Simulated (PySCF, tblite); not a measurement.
# C3H6O2: deprotonation, NMR shifts, part 2 of 4

tblite 0.8.0 and PySCF 2.14.0. Atoms count from 0. Earlier steps stand in the parts before.

## (10) Harmonic vibrations (C3H5O2−, CCC(=O)[O-], multiplicity 1): PBE0-D3(BJ)/ma-def2-SVP

The job: settings as JSON, then the geometry in Å.

```
{"job": {"xc": "PBE0", "basis": "ma-def2-SVP", "d3": "d3bj", "grid": 2, "kind": "hessian"}, "charge": -1, "multiplicity": 1}
C     -1.374854     0.211357     0.650702
C     -0.150070    -0.584856     0.234955
C      1.062261     0.262319    -0.259508
O      0.857393     1.483606    -0.432098
O      2.113083    -0.389192    -0.445611
H     -2.219961    -0.442279     0.936365
H     -1.145583     0.869032     1.504196
H     -1.698380     0.872407    -0.167443
H     -0.400892    -1.281715    -0.585339
H      0.209553    -1.224504     1.059664
```

The log of the run:

```text
coarse grid: 8536 points
cycle   1  E = -267.0891441855  dE =  5.425e-01  |g| = 1.021e+00  |ddm| = 3.380e+00
cycle   2  E = -265.6031093679  dE =  1.486e+00  |g| = 2.434e+00  |ddm| = 1.060e+02
cycle   3  E = -267.2806037684  dE = -1.677e+00  |g| = 3.198e-01  |ddm| = 1.059e+02
cycle   4  E = -267.3072085632  dE = -2.660e-02  |g| = 1.134e-01  |ddm| = 5.813e-01
cycle   5  E = -267.3102060030  dE = -2.997e-03  |g| = 3.939e-02  |ddm| = 2.417e-01
cycle   6  E = -267.3103451072  dE = -1.391e-04  |g| = 3.006e-02  |ddm| = 7.550e-02
cycle   7  E = -267.3105194555  dE = -1.743e-04  |g| = 3.728e-03  |ddm| = 3.605e-02
cycle   8  E = -267.3105221149  dE = -2.659e-06  |g| = 1.305e-03  |ddm| = 6.548e-03
final grid: 82904 points
cycle   9  E = -267.3595838043  dE = -1.093e-05  |g| = 9.489e-03  |ddm| = 5.671e-02
cycle  10  E = -267.3595544997  dE =  2.930e-05  |g| = 1.557e-02  |ddm| = 2.765e-02
cycle  11  E = -267.3596012263  dE = -4.673e-05  |g| = 7.473e-04  |ddm| = 1.846e-02
cycle  12  E = -267.3596013454  dE = -1.191e-07  |g| = 1.798e-04  |ddm| = 8.238e-04
cycle  13  E = -267.3596013488  dE = -3.355e-09  |g| = 1.432e-04  |ddm| = 3.903e-04
cycle  14  E = -267.3596013528  dE = -4.019e-09  |g| = 1.934e-05  |ddm| = 1.685e-04
cycle  15  E = -267.3596013529  dE = -7.390e-11  |g| = 2.789e-06  |ddm| = 3.302e-05
converged SCF energy = -267.3596013529

mode    cm-1
  1      10.1
  2     191.5
  3     260.0
  4     493.3
  5     575.1
  6     641.8
  7     813.2
  8     858.2
  9     994.4
 10    1067.5
 11    1098.9
 12    1250.3
 13    1284.1
 14    1364.0
 15    1414.9
 16    1435.6
 17    1445.6
 18    1465.6
 19    1736.8
 20    3017.8
 21    3042.7
 22    3089.0
 23    3111.9
 24    3146.1
ZPE 202.219  H(298)-E 219.486  G(298)-E 125.308 kJ/mol  S 315.88 J/(mol K)
```

It took 2.3 min on 1 thread of Arm Neoverse V1, shared host; peak memory 1.6 GiB.

Zero-point energy 202.22 kJ/mol (xTB gave 198.45).

## (11) Single point (C₃H₅O₂−, CCC(=O)[O-], multiplicity 1): wB97X-D3(BJ)/ma-def2-TZVP

Geometry: PBE0-D3(BJ)/ma-def2-SVP.

Settings changed since step 10:

```diff
@@ -1,2 +1,2 @@
-{"job": {"xc": "PBE0", "basis": "ma-def2-SVP", "d3": "d3bj", "grid": 2, "kind": "hessian"}, "charge": -1, "multiplicity": 1}
+{"job": {"kind": "sp", "xc": "wB97X", "basis": "ma-def2-TZVP", "d3": "d3bj", "grid": 2}, "charge": -1, "multiplicity": 1}
 C     -1.374854     0.211357     0.650702
```

The log of the run:

```text
coarse grid: 8536 points
cycle   1  E = -267.7958694255  dE =  6.705e-01  |g| = 1.108e+00  |ddm| = 2.225e+00
cycle   2  E = -267.7168095180  dE =  7.906e-02  |g| = 1.390e+00  |ddm| = 2.546e+00
cycle   3  E = -268.0356601961  dE = -3.189e-01  |g| = 5.962e-02  |ddm| = 1.822e+00
cycle   4  E = -268.0364327565  dE = -7.726e-04  |g| = 3.141e-02  |ddm| = 1.523e-01
cycle   5  E = -268.0366857591  dE = -2.530e-04  |g| = 7.020e-03  |ddm| = 6.166e-02
cycle   6  E = -268.0367006973  dE = -1.494e-05  |g| = 3.560e-03  |ddm| = 2.309e-02
cycle   7  E = -268.0367032798  dE = -2.583e-06  |g| = 1.512e-03  |ddm| = 7.085e-03
final grid: 82904 points
cycle   8  E = -268.0328863311  dE = -3.479e-05  |g| = 5.926e-03  |ddm| = 3.616e-02
cycle   9  E = -268.0328845077  dE =  1.823e-06  |g| = 6.807e-03  |ddm| = 7.637e-03
cycle  10  E = -268.0328919717  dE = -7.464e-06  |g| = 5.598e-04  |ddm| = 3.826e-03
cycle  11  E = -268.0328920122  dE = -4.050e-08  |g| = 3.590e-04  |ddm| = 8.959e-04
cycle  12  E = -268.0328920350  dE = -2.280e-08  |g| = 7.823e-05  |ddm| = 3.699e-04
cycle  13  E = -268.0328920364  dE = -1.446e-09  |g| = 1.968e-05  |ddm| = 1.715e-04
converged SCF energy = -268.0328920364
```

Run time: 8.1 s. Hardware: 1 thread of Arm Neoverse V1, shared host; peak memory 0.65 GiB.

## (12) Single point (C₃H₆O₂): wB97X-D3(BJ)/ma-def2-TZVP in 1,4-dioxane

Geometry: PBE0-D3(BJ)/ma-def2-SVP.

The job: settings as JSON, then the geometry in Å.

```
{"job": {"kind": "sp", "xc": "wB97X", "basis": "ma-def2-TZVP", "d3": "d3bj", "grid": 2, "solvent": "1,4-dioxane"}, "charge": 0, "multiplicity": 1}
C     -1.406296     0.188268     0.584585
C     -0.121868    -0.564346     0.301681
C      0.984651     0.313170    -0.214693
O      0.923138     1.505513    -0.371209
O      2.095012    -0.390249    -0.492156
H     -2.177380    -0.495646     0.967247
H     -1.246506     0.980570     1.329548
H     -1.793328     0.669771    -0.324760
H     -0.271105    -1.371463    -0.435020
H      0.263060    -1.070356     1.203509
H      2.758638     0.238855    -0.812304
```

The log of the run:

```text
final grid: 88272 points
cycle   1  E = -268.6047356775  dE = -1.995e-04  |g| = 1.474e-02  |ddm| = 1.257e-01
cycle   2  E = -268.6047291270  dE =  6.550e-06  |g| = 1.775e-02  |ddm| = 2.783e-02
cycle   3  E = -268.6047801587  dE = -5.103e-05  |g| = 1.649e-03  |ddm| = 9.955e-03
cycle   4  E = -268.6047811111  dE = -9.523e-07  |g| = 7.902e-04  |ddm| = 4.576e-03
cycle   5  E = -268.6047812878  dE = -1.767e-07  |g| = 2.932e-04  |ddm| = 1.660e-03
cycle   6  E = -268.6047813097  dE = -2.193e-08  |g| = 6.480e-05  |ddm| = 4.141e-04
cycle   7  E = -268.6047813117  dE = -1.938e-09  |g| = 2.379e-05  |ddm| = 2.287e-04
converged SCF energy = -268.6047813117
```

Run time: 8.4 s. Hardware: 1 thread of Arm Neoverse V1, shared host; peak memory 0.8 GiB.

## (13) Single point (C3H5O2−, CCC(=O)[O-], multiplicity 1): wB97X-D3(BJ)/ma-def2-TZVP in 1,4-dioxane

Geometry: PBE0-D3(BJ)/ma-def2-SVP.

The job: settings as JSON, then the geometry in Å.

```
{"job": {"kind": "sp", "xc": "wB97X", "basis": "ma-def2-TZVP", "d3": "d3bj", "grid": 2, "solvent": "1,4-dioxane"}, "charge": -1, "multiplicity": 1}
C     -1.374854     0.211357     0.650702
C     -0.150070    -0.584856     0.234955
C      1.062261     0.262319    -0.259508
O      0.857393     1.483606    -0.432098
O      2.113083    -0.389192    -0.445611
H     -2.219961    -0.442279     0.936365
H     -1.145583     0.869032     1.504196
H     -1.698380     0.872407    -0.167443
H     -0.400892    -1.281715    -0.585339
H      0.209553    -1.224504     1.059664
```

The log of the run:

```text
final grid: 82904 points
cycle   1  E = -268.0889192894  dE = -9.078e-04  |g| = 1.839e-02  |ddm| = 2.859e-01
cycle   2  E = -268.0889802034  dE = -6.091e-05  |g| = 1.675e-02  |ddm| = 9.241e-02
cycle   3  E = -268.0890256786  dE = -4.548e-05  |g| = 2.953e-03  |ddm| = 1.743e-02
cycle   4  E = -268.0890293604  dE = -3.682e-06  |g| = 1.245e-03  |ddm| = 1.931e-02
cycle   5  E = -268.0890299512  dE = -5.907e-07  |g| = 3.718e-04  |ddm| = 6.559e-03
cycle   6  E = -268.0890299916  dE = -4.045e-08  |g| = 2.077e-04  |ddm| = 9.765e-04
cycle   7  E = -268.0890300025  dE = -1.093e-08  |g| = 4.948e-05  |ddm| = 3.159e-04
cycle   8  E = -268.0890300044  dE = -1.812e-09  |g| = 7.946e-06  |ddm| = 2.750e-04
converged SCF energy = -268.0890300044
```

It took 8 s on 1 thread of Arm Neoverse V1, shared host; peak memory 0.76 GiB.

## (14) Single point (C₃H₆O₂): wB97X-D3(BJ)/ma-def2-TZVP in diethylether

Geometry: PBE0-D3(BJ)/ma-def2-SVP.

The job: settings as JSON, then the geometry in Å.

```
{"job": {"kind": "sp", "xc": "wB97X", "basis": "ma-def2-TZVP", "d3": "d3bj", "grid": 2, "solvent": "diethylether"}, "charge": 0, "multiplicity": 1}
C     -1.406296     0.188268     0.584585
C     -0.121868    -0.564346     0.301681
C      0.984651     0.313170    -0.214693
O      0.923138     1.505513    -0.371209
O      2.095012    -0.390249    -0.492156
H     -2.177380    -0.495646     0.967247
H     -1.246506     0.980570     1.329548
H     -1.793328     0.669771    -0.324760
H     -0.271105    -1.371463    -0.435020
H      0.263060    -1.070356     1.203509
H      2.758638     0.238855    -0.812304
```

The log of the run:

```text
final grid: 88272 points
cycle   1  E = -268.6073020273  dE = -4.734e-04  |g| = 2.161e-02  |ddm| = 1.897e-01
cycle   2  E = -268.6073002563  dE =  1.771e-06  |g| = 2.512e-02  |ddm| = 4.711e-02
cycle   3  E = -268.6074027433  dE = -1.025e-04  |g| = 2.681e-03  |ddm| = 1.427e-02
cycle   4  E = -268.6074054966  dE = -2.753e-06  |g| = 1.250e-03  |ddm| = 8.722e-03
cycle   5  E = -268.6074059420  dE = -4.454e-07  |g| = 4.492e-04  |ddm| = 2.779e-03
cycle   6  E = -268.6074059943  dE = -5.223e-08  |g| = 9.662e-05  |ddm| = 6.041e-04
cycle   7  E = -268.6074059991  dE = -4.810e-09  |g| = 3.691e-05  |ddm| = 3.745e-04
converged SCF energy = -268.6074059991
```

It took 8.3 s on 1 thread of Arm Neoverse V1, shared host; peak memory 0.8 GiB.

## (15) Single point (C3H5O2−, CCC(=O)[O-], multiplicity 1): wB97X-D3(BJ)/ma-def2-TZVP in diethylether

Geometry: PBE0-D3(BJ)/ma-def2-SVP.

The job: settings as JSON, then the geometry in Å.

```
{"job": {"kind": "sp", "xc": "wB97X", "basis": "ma-def2-TZVP", "d3": "d3bj", "grid": 2, "solvent": "diethylether"}, "charge": -1, "multiplicity": 1}
C     -1.374854     0.211357     0.650702
C     -0.150070    -0.584856     0.234955
C      1.062261     0.262319    -0.259508
O      0.857393     1.483606    -0.432098
O      2.113083    -0.389192    -0.445611
H     -2.219961    -0.442279     0.936365
H     -1.145583     0.869032     1.504196
H     -1.698380     0.872407    -0.167443
H     -0.400892    -1.281715    -0.585339
H      0.209553    -1.224504     1.059664
```

The log of the run:

```text
final grid: 82904 points
cycle   1  E = -268.1125914880  dE = -2.001e-03  |g| = 2.668e-02  |ddm| = 3.929e-01
cycle   2  E = -268.1127503694  dE = -1.589e-04  |g| = 2.372e-02  |ddm| = 1.331e-01
cycle   3  E = -268.1128439201  dE = -9.355e-05  |g| = 4.705e-03  |ddm| = 2.410e-02
cycle   4  E = -268.1128548034  dE = -1.088e-05  |g| = 1.865e-03  |ddm| = 2.985e-02
cycle   5  E = -268.1128561769  dE = -1.374e-06  |g| = 5.453e-04  |ddm| = 8.124e-03
cycle   6  E = -268.1128562724  dE = -9.550e-08  |g| = 3.044e-04  |ddm| = 1.219e-03
cycle   7  E = -268.1128562968  dE = -2.442e-08  |g| = 7.929e-05  |ddm| = 5.250e-04
cycle   8  E = -268.1128563010  dE = -4.239e-09  |g| = 1.158e-05  |ddm| = 4.347e-04
converged SCF energy = -268.1128563010
```

Run time: 8.3 s. Hardware: 1 thread of Arm Neoverse V1, shared host; peak memory 0.76 GiB.

## (16) Optimising the geometry with GFN2-xTB

This step treats C₃H₅O₂−, `C/C=C(\[O-])O`.

The job: settings as JSON, then the geometry in Å.

```
{"job": {"kind": "relax", "xc": "GFN2-xTB", "basis": "xTB"}, "charge": -1, "multiplicity": 1}
C     -1.390100     0.182200     0.579300
C     -0.132600    -0.555700     0.278700
C      1.002100     0.305600    -0.211500
O      0.920600     1.520100    -0.391800
O      2.091800    -0.394100    -0.480800
H     -2.188400    -0.497400     0.958500
H     -1.246100     0.986400     1.318500
H     -1.781900     0.678800    -0.319700
H      0.272100    -1.077200     1.202300
H      2.749300     0.236200    -0.807000
```

The log of the run:

```text
step      E/eV     max force
  0    -469.35634    5.993
  1    -469.76391    1.647
  2    -469.83560    1.027
  3    -469.89379    0.937
  4    -470.05300    0.948
  5    -470.15261    1.619
  6    -470.21845    0.795
  7    -470.25467    0.456
  8    -470.27079    0.398
  9    -470.28490    0.485
 10    -470.29430    0.261
 11    -470.29848    0.158
 12    -470.29978    0.115
 13    -470.30180    0.135
 14    -470.30331    0.140
 15    -470.30478    0.126
 16    -470.30646    0.161
 17    -470.30883    0.201
 18    -470.31143    0.192
 19    -470.31350    0.137
 20    -470.31455    0.088
 21    -470.31514    0.078
 22    -470.31572    0.068
 23    -470.31616    0.061
 24    -470.31650    0.069
 25    -470.31689    0.085
 26    -470.31745    0.097
 27    -470.31815    0.086
 28    -470.31880    0.074
 29    -470.31924    0.069
 30    -470.31957    0.069
 31    -470.32000    0.068
 32    -470.32064    0.096
 33    -470.32148    0.104
 34    -470.32240    0.099
 35    -470.32335    0.105
 36    -470.32428    0.098
 37    -470.32518    0.118
 38    -470.32631    0.142
 39    -470.32827    0.156
 40    -470.33165    0.219
 41    -470.33509    0.245
 42    -470.33552    0.224
 43    -470.34025    0.244
 44    -470.34285    0.139
 45    -470.34719    0.210
 46    -470.35267    0.214
 47    -470.35726    0.191
 48    -470.35957    0.153
 49    -470.36135    0.101
 50    -470.36218    0.106
 51    -470.36301    0.089
 52    -470.36440    0.077
 53    -470.36487    0.073
 54    -470.36537    0.046
 55    -470.36563    0.052
 56    -470.36586    0.062
 57    -470.36612    0.052
 58    -470.36646    0.061
 59    -470.36685    0.044
 60    -470.36709    0.042
 61    -470.36725    0.045
 62    -470.36733    0.026
 63    -470.36740    0.028
 64    -470.36748    0.030
 65    -470.36755    0.025
 66    -470.36762    0.023
 67    -470.36771    0.025
 68    -470.36780    0.023
 69    -470.36788    0.023
 70    -470.36794    0.017
 71    -470.36797    0.013
 72    -470.36798    0.012
 73    -470.36799    0.008
```

The steps of the relaxation: (not every step is listed)

```tsv
step	energy from step 0 (eV)	largest force (eV/Å)
0	0.0000	5.9933
1	-0.4076	1.6473
2	-0.4793	1.0275
3	-0.5375	0.9371
4	-0.6967	0.9484
5	-0.7963	1.6189
6	-0.8621	0.7949
7	-0.8983	0.4560
8	-0.9144	0.3982
14	-0.9470	0.1398
20	-0.9582	0.0878
26	-0.9611	0.0973
32	-0.9643	0.0960
38	-0.9700	0.1419
44	-0.9865	0.1386
50	-1.0058	0.1056
56	-1.0095	0.0625
62	-1.0110	0.0257
68	-1.0115	0.0231
69	-1.0115	0.0226
70	-1.0116	0.0171
71	-1.0116	0.0135
72	-1.0116	0.0117
73	-1.0117	0.0084
```

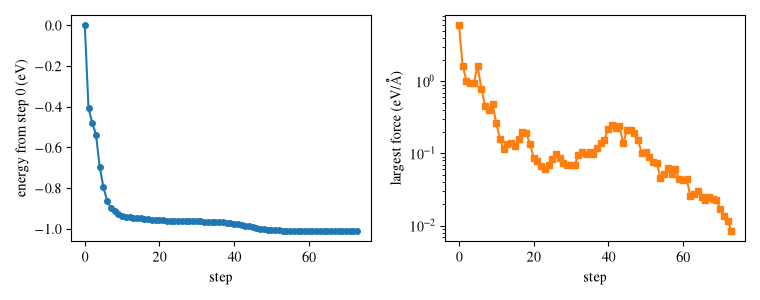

Energy and largest force along the relaxation.

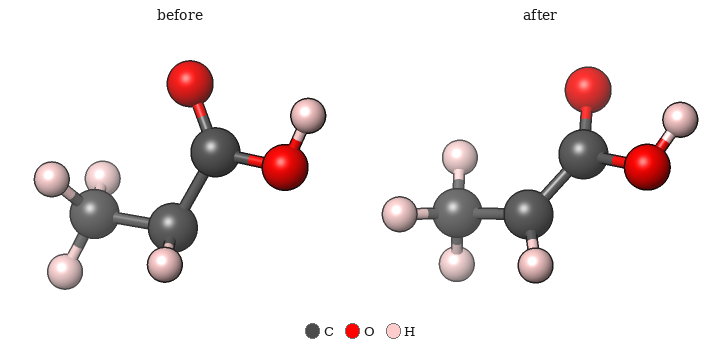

Before and after, at one scale.

Distances of close pairs at the start and the end, largest changes first:

```tsv
bond	before (Å)	after (Å)	change (Å)
C1–C2	1.507	1.354	-0.153
C2–O4	1.323	1.446	+0.123
C1–H8	1.135	1.081	-0.054
C2–O3	1.231	1.255	+0.024
C0–H5	1.115	1.101	-0.014
C0–H7	1.099	1.089	-0.011
C0–C1	1.489	1.497	+0.008
O4–H9	0.967	0.965	-0.002
```

The next job starts from the end point, and lists it.

## (17) Harmonic vibrations with GFN2-xTB

The job: settings as JSON, then the geometry in Å.

```
{"job": {"kind": "ir", "xc": "GFN2-xTB", "basis": "xTB"}, "charge": -1, "multiplicity": 1}
C     -1.393363     0.243236     0.685089
C      0.011046    -0.262836     0.573884
C      0.913014     0.287877    -0.272127
O      0.811895     1.243374    -1.078971
O      2.212680    -0.343362    -0.227808
H     -2.142032    -0.523034     0.430697
H     -1.636290     0.598499     1.698454
H     -1.512580     1.076092    -0.005703
H      0.308776    -1.095390     1.196378
H      2.723741     0.160401    -0.873501
```

The log of the run:

```text
mode    cm-1     km/mol
  1     151.8      0.21
  2     194.0      7.03
  3     217.8      7.08
  4     401.2     86.67
  5     448.8     19.09
  6     572.6      0.25
  7     580.1    109.69
  8     665.8     29.38
  9     832.5    113.29
 10    1004.4    252.74
 11    1054.3      0.02
 12    1071.1     49.77
 13    1141.9     25.71
 14    1165.1     54.51
 15    1383.5     62.55
 16    1404.0    117.00
 17    1504.8      0.06
 18    1530.3     35.16
 19    1776.7    585.62
 20    2799.8    198.03
 21    2853.0    241.86
 22    3015.4     15.88
 23    3034.8    180.25
 24    3527.6      5.98
ZPE 193.384  H(298)-E 211.231  G(298)-E 118.028 kJ/mol  S 312.60 J/(mol K)
```

Which atoms move in the most intense modes:

```tsv
cm⁻¹	km/mol	atoms
580	109.7	H8 47 %, C2 30 %, C1 12 %
832	113.3	O4 21 %, C2 21 %, C1 16 %, O3 12 %
1004	252.7	C2 31 %, C0 21 %
1404	117.0	C1 27 %, H8 17 %, C2 13 %, C0 13 %
1777	585.6	C2 62 %, C1 23 %, O3 11 %
2800	198.0	H5 47 %, H6 45 %
2853	241.9	H6 49 %, H5 47 %
3035	180.2	H8 89 %
```

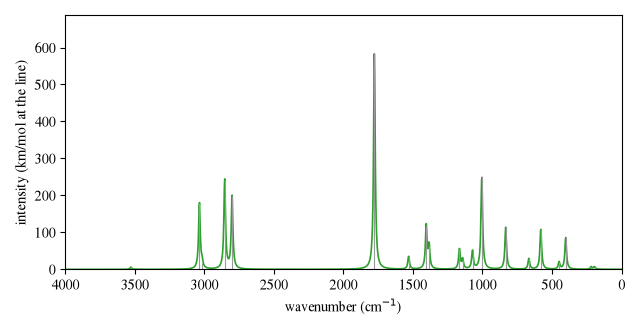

The infrared spectrum from these modes, unscaled. Lines are broadened to a width of 14 cm⁻¹ (Lorentzian).

## (18) Geometry optimisation at PBE0-D3(BJ)/ma-def2-SVP

This step treats C₃H₅O₂−, `C/C=C(\[O-])O`.

Settings changed since step 17:

```diff
@@ -1,2 +1,2 @@
-{"job": {"kind": "ir", "xc": "GFN2-xTB", "basis": "xTB"}, "charge": -1, "multiplicity": 1}
+{"job": {"xc": "PBE0", "basis": "ma-def2-SVP", "d3": "d3bj", "grid": 1, "kind": "geom"}, "charge": -1, "multiplicity": 1}
 C     -1.393363     0.243236     0.685089
```

The log of the run:

```text
step   0  E = -267.31895378  max force = 0.027123
step   1  E = -267.31925968  max force = 0.007141
step   2  E = -267.32043060  max force = 0.002757
step   3  E = -267.32057470  max force = 0.004646
step   4  E = -267.32068890  max force = 0.002434
step   5  E = -267.32074972  max force = 0.000681
step   6  E = -267.32074958  max force = 0.000489
step   7  E = -267.32075765  max force = 0.000183
optimisation converged
```

Run time: 27 s. Hardware: 1 thread of Arm Neoverse V1, shared host.

Relaxation path:

```tsv
step	energy from step 0 (eV)	largest force component (eV/Å)
0	0.0000	1.3947
1	-0.0083	0.3672
2	-0.0402	0.1418
3	-0.0441	0.2389
4	-0.0472	0.1252
5	-0.0489	0.0350
6	-0.0489	0.0251
7	-0.0491	0.0094
```

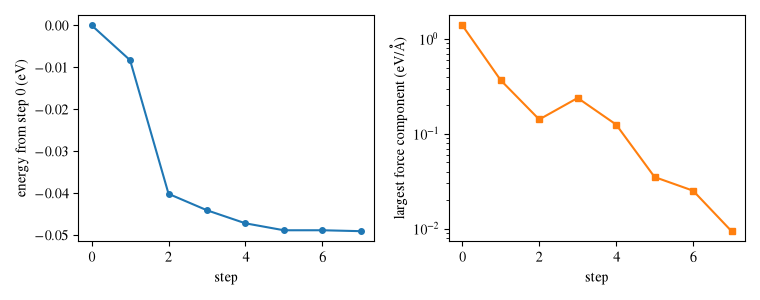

Energy and largest force along the relaxation.

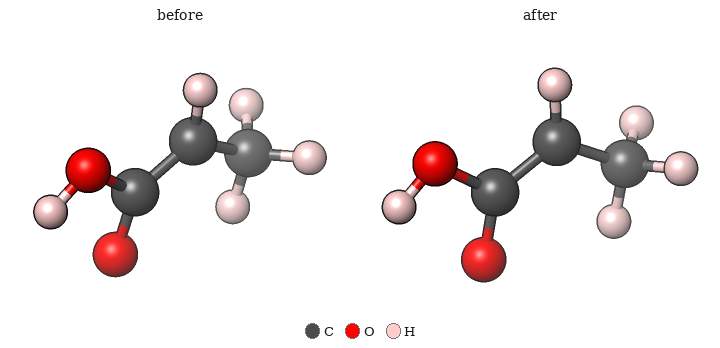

Before and after, at one scale.

Distances of close pairs at the start and the end, largest changes first:

```tsv
bond	before (Å)	after (Å)	change (Å)
C2–O4	1.446	1.411	-0.034
C1–C2	1.354	1.380	+0.027
C0–H7	1.089	1.103	+0.014
C1–H8	1.081	1.094	+0.013
C0–H6	1.101	1.113	+0.012
C0–H5	1.101	1.112	+0.011
C2–O3	1.255	1.259	+0.004
C0–C1	1.497	1.494	-0.003
```

The end geometry stands in the next job.

```tsv
at the end point	value
rotational constants (GHz, main isotopes)	10.811, 3.774, 2.847
```

## (19) Harmonic vibrations (C₃H₅O₂−, C/C=C(\[O-])O, multiplicity 1): PBE0-D3(BJ)/ma-def2-SVP

The job: settings as JSON, then the geometry in Å.

```
{"job": {"xc": "PBE0", "basis": "ma-def2-SVP", "d3": "d3bj", "grid": 2, "kind": "hessian"}, "charge": -1, "multiplicity": 1}
C     -1.244060     0.389228     0.950219
C     -0.003775    -0.334306     0.536947
C      0.855016     0.194247    -0.405802
O      0.786649     1.269579    -1.056398
O      1.990043    -0.595410    -0.689063
H     -2.178233    -0.195989     0.806098
H     -1.252682     0.713102     2.015181
H     -1.341011     1.304050     0.341612
H      0.246337    -1.301137     0.984081
H      2.429482    -0.055422    -1.356910
```

The log of the run:

```text
coarse grid: 8536 points
cycle   1  E = -267.0804074164  dE =  5.875e-01  |g| = 9.302e-01  |ddm| = 3.715e+00
cycle   2  E = -266.5579742240  dE =  5.224e-01  |g| = 1.791e+00  |ddm| = 3.818e+01
cycle   3  E = -267.2415948316  dE = -6.836e-01  |g| = 3.649e-01  |ddm| = 3.748e+01
cycle   4  E = -267.2697448679  dE = -2.815e-02  |g| = 9.318e-02  |ddm| = 6.550e-01
cycle   5  E = -267.2715438040  dE = -1.799e-03  |g| = 1.254e-02  |ddm| = 2.859e-01
cycle   6  E = -267.2715706615  dE = -2.686e-05  |g| = 6.237e-03  |ddm| = 4.950e-02
cycle   7  E = -267.2715792003  dE = -8.539e-06  |g| = 1.817e-03  |ddm| = 1.508e-02
final grid: 82904 points
cycle   8  E = -267.3207651637  dE = -3.812e-06  |g| = 1.255e-02  |ddm| = 9.083e-02
cycle   9  E = -267.3206951846  dE =  6.998e-05  |g| = 2.193e-02  |ddm| = 5.293e-02
cycle  10  E = -267.3207978643  dE = -1.027e-04  |g| = 2.150e-03  |ddm| = 4.145e-02
cycle  11  E = -267.3207988443  dE = -9.800e-07  |g| = 2.811e-04  |ddm| = 4.238e-03
cycle  12  E = -267.3207988574  dE = -1.315e-08  |g| = 1.329e-04  |ddm| = 5.573e-04
cycle  13  E = -267.3207988612  dE = -3.843e-09  |g| = 1.773e-05  |ddm| = 2.730e-04
cycle  14  E = -267.3207988613  dE = -6.202e-11  |g| = 1.008e-05  |ddm| = 1.152e-04
cycle  15  E = -267.3207988613  dE = -2.422e-11  |g| = 1.098e-06  |ddm| = 3.849e-05
converged SCF energy = -267.3207988613

mode    cm-1
  1      95.1
  2     195.0
  3     248.5
  4     415.1
  5     491.9
  6     593.3
  7     616.3
  8     749.6
  9     854.5
 10    1042.2
 11    1046.8
 12    1081.9
 13    1157.1
 14    1240.8
 15    1349.6
 16    1448.1
 17    1452.8
 18    1483.7
 19    1742.3
 20    2928.5
 21    2952.4
 22    3103.6
 23    3181.4
 24    3853.5
ZPE 199.322  H(298)-E 216.985  G(298)-E 123.886 kJ/mol  S 312.25 J/(mol K)
```

Wall time 2.4 min (1 thread of Arm Neoverse V1, shared host); peak memory 1.7 GiB.

Zero-point energy 199.32 kJ/mol (xTB gave 193.38).

(Continued in part 3 of 4.)
